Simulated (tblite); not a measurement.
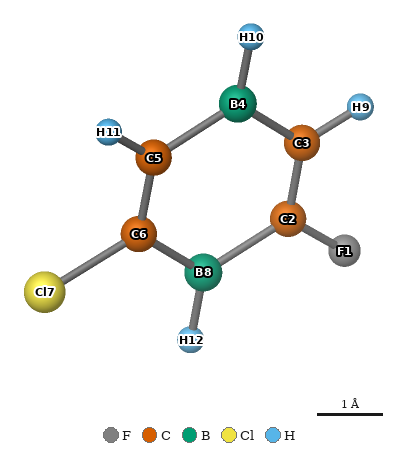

This is the input geometry for a relaxation of C₄H₄B₂ClF. Style: ball-and-stick. Shown at a tilt.

Level of theory: tblite 0.8.0, GFN2-xTB geometry optimisation, gas phase.

```xyz
12

F    -2.2196   -1.8195   -0.0097
C    -1.2210   -0.9061   -0.0143
C    -1.4883    0.4013    0.0181
B    -0.3504    1.4962    0.0118
C     1.1414    0.9717    0.0099
C     1.4223   -0.3430   -0.0195
Cl    3.1007   -0.8743   -0.0401
B     0.2831   -1.4207   -0.0182
H    -2.5258    0.7331    0.0279
H    -0.6024    2.6420    0.0417
H     1.9419    1.7025    0.0043
H     0.5193   -2.5838   -0.0377
```

### Predict the outcome.

The energy falls by 1.78 kcal/mol in 12 geometry steps. The largest move after the best rigid fit is that of C2, 0.051 Å. Largest moves by element: C 0.051 Å, Cl 0.047 Å, F 0.041 Å, H 0.033 Å, B 0.020 Å. Near-neighbour distances that change, for instance: C2–B8 1.590 → 1.555 Å, B4–C5 1.581 → 1.553 Å, B8–H12 1.187 → 1.166 Å, C6–Cl7 1.761 → 1.740 Å. Bond angles that change, for instance: B4–C3–H9 118.4° → 122.0°, C3–C2–B8 120.4° → 123.7°, C2–C3–B4 122.3° → 119.7°. The run took 0.31 s on 1 thread of Intel(R) Xeon(R) Processor @ 2.50GHz, on a shared host.

Final geometry:

```xyz
12

F    -2.1911   -1.7904   -0.0117
C    -1.1745   -0.8864   -0.0068
C    -1.4828    0.4209    0.0147
B    -0.3475    1.4791    0.0208
C     1.1216    0.9773    0.0028
C     1.3958   -0.3408   -0.0183
Cl    3.0552   -0.8633   -0.0390
B     0.2821   -1.4293   -0.0232
H    -2.5298    0.7008    0.0267
H    -0.5910    2.6222    0.0383
H     1.9468    1.6803    0.0059
H     0.5163   -2.5712   -0.0363
```

The end point in the same view:

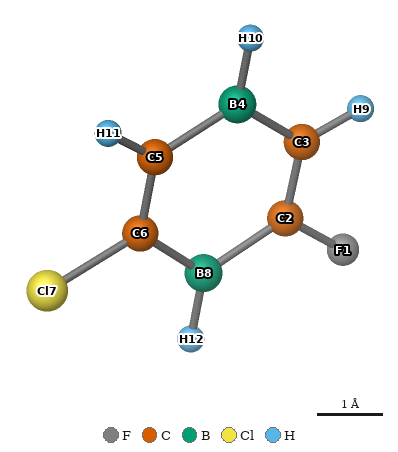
